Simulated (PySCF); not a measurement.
**C$_{3}$H$_{9}$BF$_{2}$Si: density, localisation and related maps**

The calculation's input:

```
{"job": {"kind": "uv", "xc": "wB97X-D", "basis": "def2-SVPD", "nstates": 8, "ntriplets": 3}, "charge": 0, "multiplicity": 1}
C      2.101221    -0.118194     0.412227
C      0.715795    -0.728224     0.226368
C     -0.272038     0.280249    -0.375817
Si    -1.932835    -0.593183    -0.812248
B     -0.613031     1.482209     0.549397
F     -0.613162     1.418326     1.871612
F     -1.034289     2.649765     0.084658
H      2.050102     0.743201     1.075071
H      2.782956    -0.846414     0.845812
H      2.507132     0.208359    -0.543426
H      0.340666    -1.063558     1.195125
H      0.796466    -1.604118    -0.422469
H      0.128557     0.645686    -1.326257
H     -2.538021    -1.150805     0.397894
H     -2.845080     0.355828    -1.447731
H     -1.582039    -1.670182    -1.741625
```

Launched as:

```sh
OMP_NUM_THREADS=1 python probes_run.py task.json out
```

Geometry: GFN2-xTB.

Method: PySCF 2.14.0, wB97X-D/def2-SVPD, SCF density, gas phase.

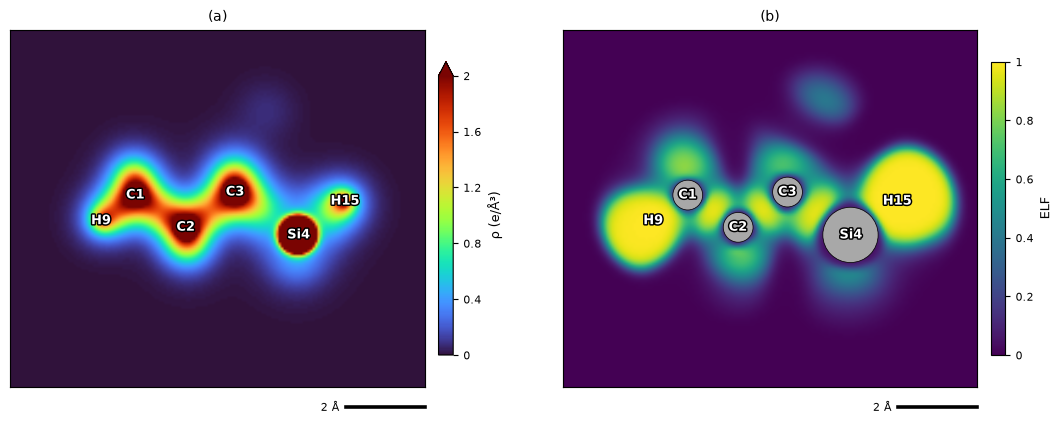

Figure 1. (a) electron density; (b) ELF on the plane of atoms C2, C3 and Si4. Grey discs cover the atomic cores in the ELF map.

Q: Interpret the plot.

A: Atoms in the plane: C, Si and H.
C–C (1.53 Å): ρ at the midpoint is about 1.6 e/Å³; the ELF peaks at about 0.95 between the atoms, as expected for a covalent bond.
C–Si (1.93 Å): ρ at the midpoint is about 0.87 e/Å³; the ELF peaks at about 0.95 between the atoms: localised, covalent bonding.
C–H (1.09 Å): ρ is about 1.9 e/Å³ halfway; the ELF climbs to about 1 towards the hydrogen, as it does in any bond to H; an ordinary covalent bond to hydrogen.
Si–H (1.46 Å): ρ is about 0.8 e/Å³ halfway; the ELF climbs to about 1 towards the hydrogen.

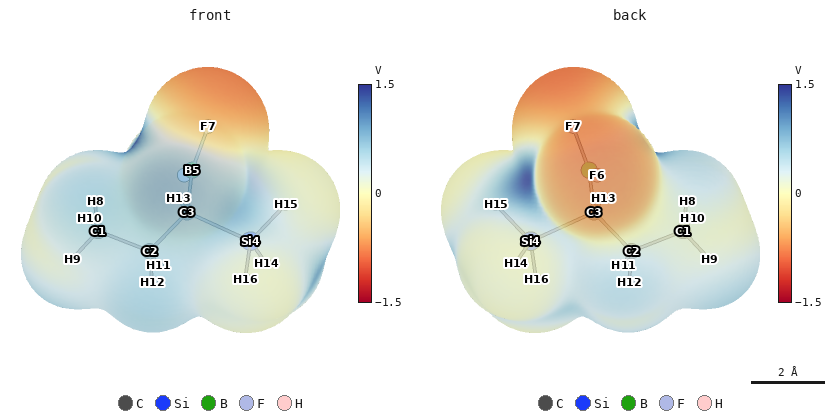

Figure 2. The molecular electrostatic potential painted on the density surface at 0.001 e/bohr³, seen from the front and from behind; the colour scale runs from red (negative) to blue (positive).

Q: Which sites attract a positive test charge, and which a negative one?

A: A positive charge is drawn to the negative regions and a negative charge to the positive ones. The most negative region (about −0.8 V, or −18 kcal/mol for a unit charge) lies over F6 and F7, the most positive (about +1.3 V, or +30 kcal/mol for a unit charge) over B5.

Q: How polar is the molecule by this calculation?

A: Its dipole moment is 2.06 D.

The TDDFT wB97X-D/def2-SVPD run behind this (16 atoms in its input) took 93 s of wall time on one thread of Arm Neoverse N1, with a peak memory of 0.91 GiB. The host was shared, so the time is rough.
